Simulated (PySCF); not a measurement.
# C₂H₈B₂O₂: core binding energies at several levels of theory, part 3 of 4

PySCF 2.14.0. Atoms count from 0. The steps go on from the part before.

### 6 Core holes by ΔSCF: HF, X2C

Job settings and geometry (Å):

```
{"job": {"kind": "xps", "xc": "HF"}, "charge": 0, "multiplicity": 1}
C     -2.284210    -0.277580     0.662967
B     -1.194777     0.842475     0.790345
O      0.019969     0.718827     0.236795
B      1.211485     0.402570    -0.295526
O      2.099910    -0.276907     0.460424
C      3.377026    -0.618382    -0.004782
H     -1.985091    -1.123950     0.027824
H     -2.519507    -0.660483     1.671905
H     -3.228893     0.146618     0.283430
H     -1.417830     1.869426     1.402908
H      1.470474     0.738585    -1.431136
H      3.544674    -0.279342    -1.040824
H      3.504330    -1.711615     0.033635
H      4.141651    -0.161732     0.643220
```

Method: delta-SCF UKS HF, pcX-2 on the ionised atom, pcseg-1 elsewhere, spin-free X2C.

What it wrote:

```text
ground state, core basis on atom 0 (C), 155 functions
  cycle   1  E = -279.60633522  |g| = 6.42e-01
  cycle   2  E = -279.69063686  |g| = 3.36e-01
  cycle   3  E = -279.71189091  |g| = 7.23e-02
  cycle   4  E = -279.71341268  |g| = 1.14e-02
  cycle   5  E = -279.71345697  |g| = 2.89e-03
  cycle   6  E = -279.71346046  |g| = 8.51e-04
  cycle   7  E = -279.71346074  |g| = 2.91e-04
  E(ground) = -279.71346074 Eh
hole in C 1s of atom 0
  cycle   1  E = -268.51534306  |g| = 1.49e+00
  cycle   2  E = -268.88913029  |g| = 7.16e-01
  cycle   3  E = -269.05473179  |g| = 9.55e-02
  cycle   4  E = -269.05838112  |g| = 2.37e-02
  cycle   5  E = -269.05882057  |g| = 1.52e-02
  cycle   6  E = -269.05919307  |g| = 7.40e-03
  cycle   7  E = -269.05932882  |g| = 1.98e-03
  cycle   8  E = -269.05933579  |g| = 9.64e-04
  cycle   9  E = -269.05933666  |g| = 2.69e-04
  E(ion) = -269.05933666 Eh   <S^2> = 0.7816   hole on atom = 1.000   binding energy = 289.913 eV
ground state, core basis on atom 1 (B), 155 functions
  cycle   1  E = -279.71198210  |g| = 2.65e-02
  cycle   2  E = -279.71208321  |g| = 4.51e-03
  cycle   3  E = -279.71208784  |g| = 1.97e-03
  cycle   4  E = -279.71208869  |g| = 4.11e-04
  E(ground) = -279.71208869 Eh
hole in B 1s of atom 1
  cycle   1  E = -272.08497846  |g| = 1.15e+00
  cycle   2  E = -272.38357569  |g| = 4.45e-01
  cycle   3  E = -272.46216671  |g| = 1.30e-01
  cycle   4  E = -272.46895712  |g| = 3.97e-02
  cycle   5  E = -272.46978333  |g| = 1.39e-02
  cycle   6  E = -272.47011880  |g| = 8.58e-03
  cycle   7  E = -272.47032429  |g| = 5.61e-03
  cycle   8  E = -272.47043668  |g| = 3.96e-03
  cycle   9  E = -272.47050928  |g| = 2.67e-03
  cycle  10  E = -272.47055170  |g| = 1.60e-03
  cycle  11  E = -272.47056853  |g| = 6.67e-04
  cycle  12  E = -272.47057062  |g| = 2.48e-04
  E(ion) = -272.47057062 Eh   <S^2> = 0.7962   hole on atom = 1.000   binding energy = 197.052 eV
ground state, core basis on atom 2 (O), 155 functions
  cycle   1  E = -279.74857314  |g| = 3.64e-02
  cycle   2  E = -279.74869390  |g| = 7.12e-03
  cycle   3  E = -279.74870154  |g| = 4.53e-03
  cycle   4  E = -279.74870476  |g| = 4.13e-04
  E(ground) = -279.74870476 Eh
hole in O 1s of atom 2
  cycle   1  E = -259.17338660  |g| = 2.21e+00
  cycle   2  E = -259.72358593  |g| = 1.12e+00
  cycle   3  E = -259.98315005  |g| = 9.83e-02
  cycle   4  E = -259.98595027  |g| = 2.57e-02
  cycle   5  E = -259.98627783  |g| = 1.35e-02
  cycle   6  E = -259.98641816  |g| = 4.31e-03
  cycle   7  E = -259.98643560  |g| = 1.10e-03
  cycle   8  E = -259.98643674  |g| = 3.66e-04
  E(ion) = -259.98643674 Eh   <S^2> = 0.7656   hole on atom = 1.000   binding energy = 537.759 eV
ground state, core basis on atom 3 (B), 155 functions
  cycle   1  E = -279.71533314  |g| = 5.10e-02
  cycle   2  E = -279.71562832  |g| = 3.05e-02
  cycle   3  E = -279.71578524  |g| = 3.27e-03
  cycle   4  E = -279.71578790  |g| = 6.56e-04
  cycle   5  E = -279.71578802  |g| = 2.61e-04
  E(ground) = -279.71578802 Eh
hole in B 1s of atom 3
  cycle   1  E = -272.06145971  |g| = 1.15e+00
  cycle   2  E = -272.34746036  |g| = 4.73e-01
  cycle   3  E = -272.43039402  |g| = 1.41e-01
  cycle   4  E = -272.43799340  |g| = 3.42e-02
  cycle   5  E = -272.43865451  |g| = 1.32e-02
  cycle   6  E = -272.43891810  |g| = 8.02e-03
  cycle   7  E = -272.43907933  |g| = 4.60e-03
  cycle   8  E = -272.43913905  |g| = 2.62e-03
  cycle   9  E = -272.43915961  |g| = 1.33e-03
  cycle  10  E = -272.43916539  |g| = 6.77e-04
  cycle  11  E = -272.43916701  |g| = 2.29e-04
  E(ion) = -272.43916701 Eh   <S^2> = 0.7822   hole on atom = 1.000   binding energy = 198.007 eV
ground state, core basis on atom 4 (O), 155 functions
  cycle   1  E = -279.74834781  |g| = 3.62e-02
  cycle   2  E = -279.74846116  |g| = 7.92e-03
  cycle   3  E = -279.74846975  |g| = 4.73e-03
  cycle   4  E = -279.74847343  |g| = 4.07e-04
  E(ground) = -279.74847343 Eh
hole in O 1s of atom 4
  cycle   1  E = -259.16927078  |g| = 2.21e+00
  cycle   2  E = -259.69853013  |g| = 1.15e+00
  cycle   3  E = -259.97779952  |g| = 1.06e-01
  cycle   4  E = -259.98107828  |g| = 2.61e-02
  cycle   5  E = -259.98144207  |g| = 1.43e-02
  cycle   6  E = -259.98161471  |g| = 5.38e-03
  cycle   7  E = -259.98164617  |g| = 1.61e-03
  cycle   8  E = -259.98164911  |g| = 5.35e-04
  cycle   9  E = -259.98164947  |g| = 1.84e-04
  E(ion) = -259.98164947 Eh   <S^2> = 0.7677   hole on atom = 1.000   binding energy = 537.883 eV
ground state, core basis on atom 5 (C), 155 functions
  cycle   1  E = -279.71612041  |g| = 4.39e-02
  cycle   2  E = -279.71629776  |g| = 2.59e-02
  cycle   3  E = -279.71641250  |g| = 2.82e-03
  cycle   4  E = -279.71641438  |g| = 5.50e-04
  cycle   5  E = -279.71641449  |g| = 2.74e-04
  E(ground) = -279.71641449 Eh
hole in C 1s of atom 5
  cycle   1  E = -268.42584196  |g| = 1.48e+00
  cycle   2  E = -268.78527692  |g| = 7.40e-01
  cycle   3  E = -268.95676120  |g| = 1.18e-01
  cycle   4  E = -268.96217875  |g| = 3.63e-02
  cycle   5  E = -268.96295699  |g| = 1.81e-02
  cycle   6  E = -268.96353217  |g| = 1.07e-02
  cycle   7  E = -268.96386028  |g| = 3.91e-03
  cycle   8  E = -268.96389939  |g| = 1.65e-03
  cycle   9  E = -268.96390385  |g| = 8.62e-04
  cycle  10  E = -268.96390508  |g| = 4.38e-04
  E(ion) = -268.96390508 Eh   <S^2> = 0.7935   hole on atom = 1.000   binding energy = 292.591 eV
```

It took 29 s on 1 thread of Arm Neoverse V1, shared host; peak memory 0.61 GiB.

Binding energies by hole, beside the orbital energy of the ground state; the difference holds orbital relaxation and, for a density functional, its self-interaction error:

| hole | stands for | environment | ΔSCF (eV) | −ε (eV) | ⟨S²⟩ |
| --- | --- | --- | --- | --- | --- |
| C1s on C0 | C0 | methyl carbon bonded to B | 289.91 | 304.7 | 0.782 |
| B1s on B1 | B1 | boron bonded to C, O, H | 197.05 | 207.5 | 0.796 |
| O1s on O2 | O2 | oxygen bonded to 2 B | 537.76 | 559.9 | 0.766 |
| B1s on B3 | B3 | boron bonded to 2 O, H | 198.01 | 208.3 | 0.782 |
| O1s on O4 | O4 | oxygen bonded to C, B | 537.88 | 560.0 | 0.768 |
| C1s on C5 | C5 | methyl carbon bonded to O | 292.59 | 307.2 | 0.793 |

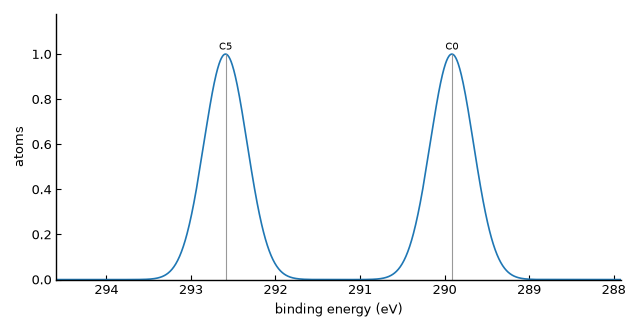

The C1s photoelectron lines, weighted by the number of atoms. Lines are broadened to a width of 0.60 eV (Gaussian).

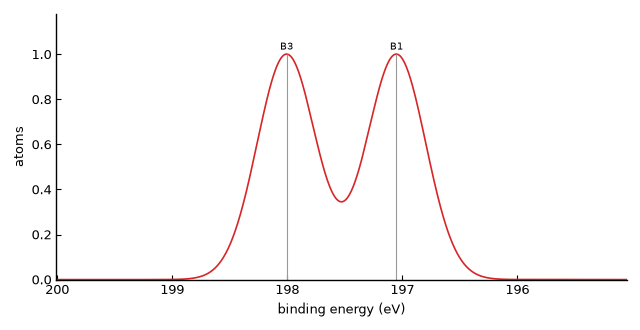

The B1s photoelectron lines, weighted by the number of atoms. Lines are broadened to a width of 0.60 eV (Gaussian).

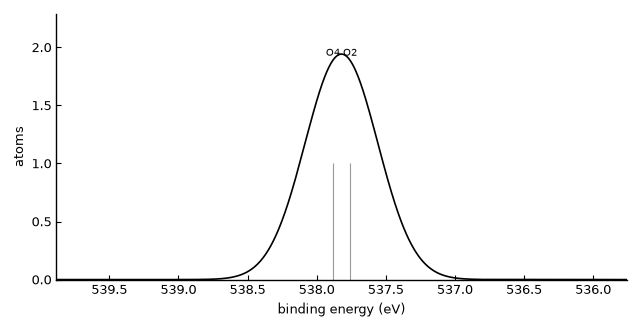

The O1s photoelectron lines, weighted by the number of atoms. Lines are broadened to a width of 0.60 eV (Gaussian).

### 7 X-ray photoelectron lines: SCAN, X2C

Same as in step 6 but for these lines:

```diff
@@ -1,2 +1,2 @@
-{"job": {"kind": "xps", "xc": "HF"}, "charge": 0, "multiplicity": 1}
+{"job": {"kind": "xps", "basis": "pcX-1"}, "charge": 0, "multiplicity": 1}
 C     -2.284210    -0.277580     0.662967
```

Method: delta-SCF UKS SCAN, pcX-1 on the ionised atom, pcseg-1 elsewhere, spin-free X2C.

What it wrote:

```text
ground state, core basis on atom 0 (C), 134 functions
  cycle   1  E = -281.11820738  |g| = 8.26e-01
  cycle   2  E = -280.82887323  |g| = 1.46e+00
  cycle   3  E = -281.24954039  |g| = 1.75e-01
  cycle   4  E = -281.25566388  |g| = 5.77e-02
  cycle   5  E = -281.25630730  |g| = 2.50e-02
  cycle   6  E = -281.25641910  |g| = 8.17e-03
  cycle   7  E = -281.25643156  |g| = 1.25e-03
  cycle   8  E = -281.25643025  |g| = 3.97e-04
  E(ground) = -281.27086032 Eh
hole in C 1s of atom 0
  cycle   1  E = -270.04543273  |g| = 1.50e+00
  cycle   2  E = -269.60632149  |g| = 1.64e+00
  cycle   3  E = -270.55142992  |g| = 3.46e-01
  cycle   4  E = -270.56646714  |g| = 2.82e-01
  cycle   5  E = -270.59718710  |g| = 4.23e-02
  cycle   6  E = -270.59769675  |g| = 2.24e-02
  cycle   7  E = -270.59788554  |g| = 5.01e-03
  cycle   8  E = -270.59789714  |g| = 1.67e-03
  cycle   9  E = -270.59789889  |g| = 6.68e-04
  cycle  10  E = -270.59789948  |g| = 2.39e-04
  E(ion) = -270.61058373 Eh   <S^2> = 0.7655   hole on atom = 1.000   binding energy = 290.081 eV
ground state, core basis on atom 1 (B), 134 functions
  cycle   1  E = -281.25550487  |g| = 3.40e-02
  cycle   2  E = -281.25536521  |g| = 3.65e-02
  cycle   3  E = -281.25572605  |g| = 4.83e-03
  cycle   4  E = -281.25573007  |g| = 2.66e-03
  cycle   5  E = -281.25573177  |g| = 4.40e-04
  E(ground) = -281.27101891 Eh
hole in B 1s of atom 1
  cycle   1  E = -273.62827221  |g| = 1.16e+00
  cycle   2  E = -271.56560457  |g| = 1.91e+00
  cycle   3  E = -273.75437940  |g| = 7.27e-01
  cycle   4  E = -273.97563165  |g| = 3.21e-01
  cycle   5  E = -274.00370748  |g| = 2.29e-01
  cycle   6  E = -274.02272222  |g| = 7.91e-02
  cycle   7  E = -274.02523016  |g| = 2.64e-02
  cycle   8  E = -274.02550387  |g| = 6.95e-03
  cycle   9  E = -274.02553679  |g| = 2.83e-03
  cycle  10  E = -274.02554351  |g| = 1.41e-03
  cycle  11  E = -274.02554583  |g| = 7.42e-04
  cycle  12  E = -274.02554657  |g| = 2.02e-04
  E(ion) = -274.04071951 Eh   <S^2> = 0.7849   hole on atom = 1.000   binding energy = 196.746 eV
ground state, core basis on atom 2 (O), 134 functions
  cycle   1  E = -281.26049404  |g| = 3.19e-02
  cycle   2  E = -281.26019554  |g| = 4.83e-02
  cycle   3  E = -281.26059388  |g| = 9.15e-03
  cycle   4  E = -281.26060380  |g| = 4.65e-03
  cycle   5  E = -281.26060798  |g| = 7.05e-04
  cycle   6  E = -281.26060794  |g| = 8.68e-05
  E(ground) = -281.27126327 Eh
hole in O 1s of atom 2
  cycle   1  E = -260.64602023  |g| = 2.23e+00
  cycle   2  E = -260.19649257  |g| = 2.16e+00
  cycle   3  E = -261.36478592  |g| = 5.07e-01
  cycle   4  E = -261.36644701  |g| = 4.87e-01
  cycle   5  E = -261.45897918  |g| = 6.83e-02
  cycle   6  E = -261.46063243  |g| = 2.69e-02
  cycle   7  E = -261.46101545  |g| = 3.95e-03
  cycle   8  E = -261.46102286  |g| = 1.18e-03
  cycle   9  E = -261.46102432  |g| = 4.48e-04
  E(ion) = -261.47228845 Eh   <S^2> = 0.7603   hole on atom = 1.000   binding energy = 538.758 eV
ground state, core basis on atom 3 (B), 134 functions
  cycle   1  E = -281.25722809  |g| = 4.45e-02
  cycle   2  E = -281.25646766  |g| = 7.57e-02
  cycle   3  E = -281.25751932  |g| = 9.16e-03
  cycle   4  E = -281.25753203  |g| = 4.57e-03
  cycle   5  E = -281.25753495  |g| = 1.19e-03
  cycle   6  E = -281.25753686  |g| = 2.29e-04
  E(ground) = -281.27278776 Eh
hole in B 1s of atom 3
  cycle   1  E = -273.60935729  |g| = 1.17e+00
  cycle   2  E = -271.96097530  |g| = 1.83e+00
  cycle   3  E = -273.80848452  |g| = 5.65e-01
  cycle   4  E = -273.96263023  |g| = 3.07e-01
  cycle   5  E = -273.98526098  |g| = 2.13e-01
  cycle   6  E = -274.00109096  |g| = 7.85e-02
  cycle   7  E = -274.00351855  |g| = 2.59e-02
  cycle   8  E = -274.00383415  |g| = 8.75e-03
  cycle   9  E = -274.00390346  |g| = 3.99e-03
  cycle  10  E = -274.00392069  |g| = 2.38e-03
  cycle  11  E = -274.00392749  |g| = 8.51e-04
  cycle  12  E = -274.00392760  |g| = 1.80e-04
  E(ion) = -274.01904628 Eh   <S^2> = 0.7962   hole on atom = 1.000   binding energy = 197.384 eV
ground state, core basis on atom 4 (O), 134 functions
  cycle   1  E = -281.25917238  |g| = 2.40e-02
  cycle   2  E = -281.25912739  |g| = 2.07e-02
  cycle   3  E = -281.25917167  |g| = 1.34e-02
  cycle   4  E = -281.25919981  |g| = 1.96e-03
  cycle   5  E = -281.25920125  |g| = 5.98e-04
  cycle   6  E = -281.25920363  |g| = 9.40e-05
  E(ground) = -281.27049223 Eh
hole in O 1s of atom 4
  cycle   1  E = -260.64728726  |g| = 2.22e+00
  cycle   2  E = -259.97946509  |g| = 2.26e+00
  cycle   3  E = -261.34358483  |g| = 5.36e-01
  cycle   4  E = -261.36652620  |g| = 4.71e-01
  cycle   5  E = -261.45487832  |g| = 8.79e-02
  cycle   6  E = -261.45749201  |g| = 2.89e-02
  cycle   7  E = -261.45791843  |g| = 6.37e-03
  cycle   8  E = -261.45793982  |g| = 2.23e-03
  cycle   9  E = -261.45794164  |g| = 8.46e-04
  cycle  10  E = -261.45794239  |g| = 2.39e-04
  E(ion) = -261.47100370 Eh   <S^2> = 0.7615   hole on atom = 1.000   binding energy = 538.772 eV
ground state, core basis on atom 5 (C), 134 functions
  cycle   1  E = -281.25587977  |g| = 3.72e-02
  cycle   2  E = -281.25547131  |g| = 5.57e-02
  cycle   3  E = -281.25612865  |g| = 9.73e-03
  cycle   4  E = -281.25614336  |g| = 5.35e-03
  cycle   5  E = -281.25614897  |g| = 9.03e-04
  cycle   6  E = -281.25614683  |g| = 2.37e-04
  E(ground) = -281.26997239 Eh
hole in C 1s of atom 5
  cycle   1  E = -269.96006485  |g| = 1.49e+00
  cycle   2  E = -267.26979850  |g| = 2.38e+00
  cycle   3  E = -270.02729804  |g| = 1.01e+00
  cycle   4  E = -270.42211368  |g| = 4.46e-01
  cycle   5  E = -270.49576628  |g| = 1.30e-01
  cycle   6  E = -270.50116361  |g| = 4.94e-02
  cycle   7  E = -270.50243608  |g| = 1.09e-02
  cycle   8  E = -270.50249096  |g| = 6.10e-03
  cycle   9  E = -270.50250879  |g| = 3.07e-03
  cycle  10  E = -270.50251341  |g| = 1.21e-03
  cycle  11  E = -270.50251481  |g| = 3.66e-04
  E(ion) = -270.51628735 Eh   <S^2> = 0.7709   hole on atom = 1.000   binding energy = 292.623 eV
```

Run time: 35 s. Hardware: 1 thread of Arm Neoverse V1, shared host; peak memory 0.61 GiB.

The holes in one table. −ε is the ground-state orbital energy:

| hole | stands for | environment | ΔSCF (eV) | −ε (eV) | ⟨S²⟩ |
| --- | --- | --- | --- | --- | --- |
| C1s on C0 | C0 | methyl carbon bonded to B | 290.08 | 272.7 | 0.765 |
| B1s on B1 | B1 | boron bonded to C, O, H | 196.75 | 180.6 | 0.785 |
| O1s on O2 | O2 | oxygen bonded to 2 B | 538.76 | 516.9 | 0.760 |
| B1s on B3 | B3 | boron bonded to 2 O, H | 197.38 | 181.2 | 0.796 |
| O1s on O4 | O4 | oxygen bonded to C, B | 538.77 | 516.8 | 0.761 |
| C1s on C5 | C5 | methyl carbon bonded to O | 292.62 | 275.0 | 0.771 |

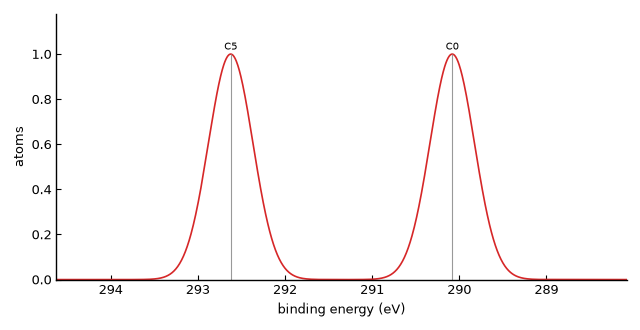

The C1s photoelectron lines, weighted by the number of atoms. Lines are broadened to a width of 0.60 eV (Gaussian).

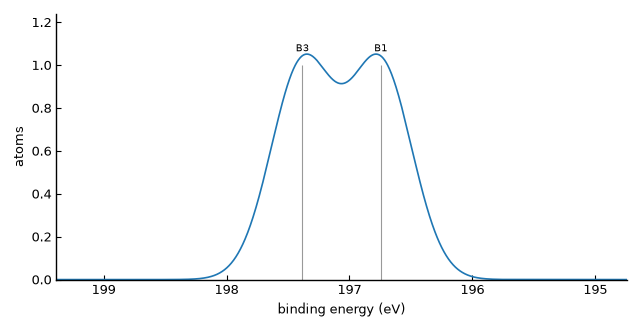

The B1s photoelectron lines, weighted by the number of atoms. Lines are broadened to a width of 0.60 eV (Gaussian).

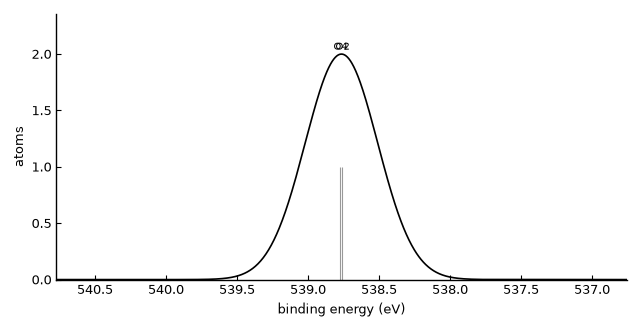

The O1s photoelectron lines, weighted by the number of atoms. Lines are broadened to a width of 0.60 eV (Gaussian).

(Part 3 of 4 ends here.)
